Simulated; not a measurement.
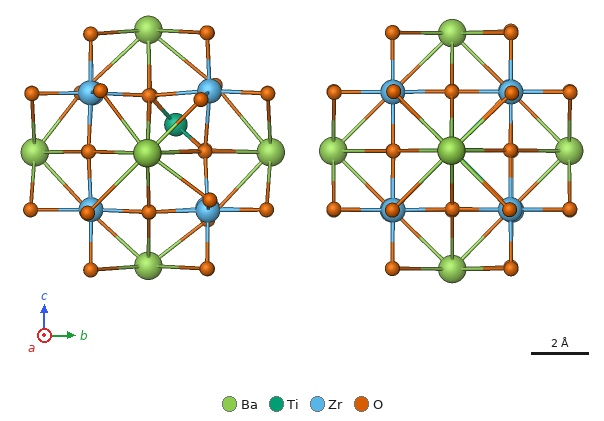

Two geometries of a defect cell of composition Ba7TiZr8O24, drawn at one scale. One is the start of a relaxation, the other its converged end. Style: ball-and-stick. Shown: the atoms within 5.8 Å of the atom that moves most (axes of the cell of the calculation (origin shifted)), along the a axis.

Method: DFT, PBEsol, PAW, plane waves. Set-up: plane-wave cutoff 420 eV; k-point mesh 1 × 1 × 1; mesh shifted by (0.25, 0.25, 0.25); no spin polarisation; atoms relaxed in a fixed cell; force threshold 0.03 eV/Å; at most 80 steps.

Question: Which of the two is the end point?

Answer: The left one is the relaxed one. The atoms of the start lie slightly off their symmetric places, so part of the fall in energy undoes that. The largest move is that of the Ti atom, 1.28 Å roughly along [0 1 1]. Largest moves by element: Ti 1.28 Å, O 0.57 Å, Ba 0.14 Å, Zr 0.11 Å. The cell doesn't change. Among the contacts that change: O–Ti 3.020 → 4.345 Å, O–Ti 2.970 → 4.041 Å, Ti–Zr 3.613 → 2.578 Å, O–Ti 3.020 → 4.040 Å. Among the angles between lasting bonds that change: O–Zr–O 91.5° → 77.1°, O–Zr–O 179.2° → 166.6°, O–Zr–O 89.6° → 78.1°. Over 17 geometry steps the energy falls by 3.509 eV per cell of the calculation. The largest force component goes from 1.4 to 0.017 eV/Å.

Limits of the set-up: the periodic images lie only 8.4 Å apart, so the values are limited by the cell's size.

Timing: the PBEsol relaxation behind this (40 atoms in its input) took 88 s of wall time on 7 threads of Arm Neoverse V2. Command: `dft run in.yaml --threads 7 --pin off --max-ram 13300MiB --runs-dir r --events-out ev --progress --plain`. The host was shared, and the program was a development build.
